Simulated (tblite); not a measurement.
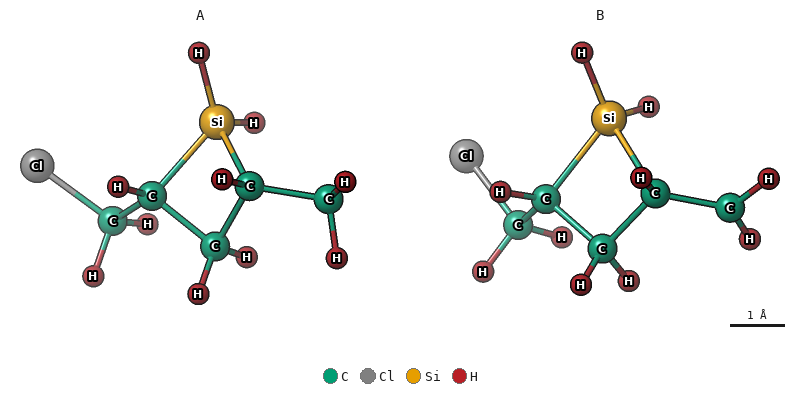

Two geometries of C₅H₁₀ClSi (multiplicity 2), drawn at one scale. One is the start of a relaxation, the other its converged end. The picture is a ball-and-stick view, seen from a free direction.

Method: GFN2-xTB geometry optimisation, gas phase in tblite 0.8.0. 

Question: Which of the two is the end point?

Answer: Structure B is the relaxed one. The energy falls by 173.7 kJ/mol in 77 geometry steps. The atom that moves furthest after the best rigid fit is an H atom (0.96 Å). Largest moves by element: H 0.96 Å, Cl 0.85 Å, C 0.46 Å, Si 0.28 Å. Some distances before and after: C–Si 1.850 → 2.029 Å, C–C 1.495 → 1.426 Å, C–Si 1.854 → 1.912 Å, C–H 1.130 → 1.074 Å. Among the angles between lasting bonds that change: C–C–H 105.6° → 120.8°, C–C–C 86.2° → 101.1°, C–C–H 107.2° → 120.6°.

Timing: the GFN2-xTB geometry optimisation behind this (17 atoms in its input) needed 0.65 s (wall time) on one thread of Arm Neoverse V1, with a peak memory of 0.17 GiB. The host was shared with other jobs.
